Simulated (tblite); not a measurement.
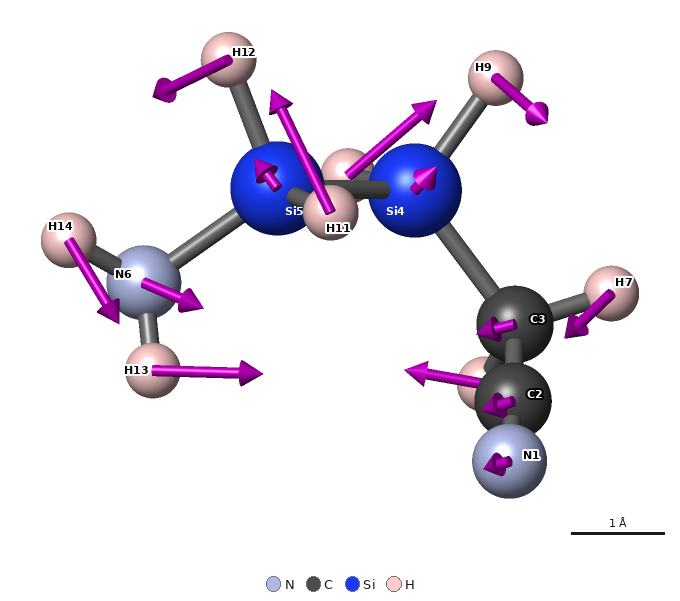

This is a relaxation of C₂H₈N₂Si₂. The starting structure is drawn; purple arrows show the displacements, at their true length. The two geometries are superimposed by the best rigid fit.

Style: ball-and-stick. Shown at a tilt.

These are results of GFN2-xTB geometry optimisation, gas phase in tblite, not measurements. 

### Atoms of which element are displaced furthest, and by how much?

Hydrogen: up to 1.50 Å, against 0.78 Å for nitrogen.

### What did the optimiser do to the structure, and how much energy did it gain?

An H atom moves most after the best rigid fit: 1.50 Å. By element the largest moves are H 1.50 Å, N 0.78 Å, C 0.47 Å, Si 0.44 Å. Among the contacts that change: C–Si 1.809 → 1.935 Å, Si–Si 2.194 → 2.311 Å, N–Si 1.794 → 1.722 Å, H–N 1.055 → 1.008 Å. Among the angles between lasting bonds that change: Si–N–H 106.8° → 119.1°, Si–Si–H 108.1° → 116.0°, Si–Si–N 114.1° → 106.5°. Groups turn about Si–Si by about 80°, C–Si by about 40°, N–Si by about 30°. The energy falls by 14.9 kcal/mol in 138 geometry steps. The run took 0.91 s on 1 thread of Arm Neoverse V1 (shared host).
